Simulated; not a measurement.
```xyz
6
charge 1, multiplicity 1
Mg   -2.3838   -0.3595   -0.6905
O    -0.9007    0.3124   -0.1096
S     2.0565   -0.4084    0.8509
H    -0.0100    0.0323    0.1743
H     2.6312    0.5571    0.1148
H     1.9952    0.3721    1.9424
```

What structure does this define?

Formula H₃MgOS⁺. Judged by distances it falls into 2 fragments: HMgO, H2S. Coordination: 1 O bent; 1 S bent.

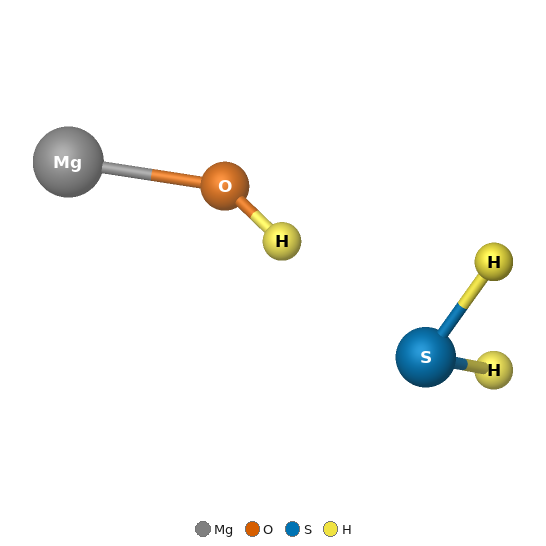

Figure made from data computed with an electronic-structure code.

The PBE-D4/def2-TZVPP run behind this (6 atoms in its input) took 1.6 s of wall time on 2 threads of Arm Neoverse V1. The host was shared, and the program was a development build.
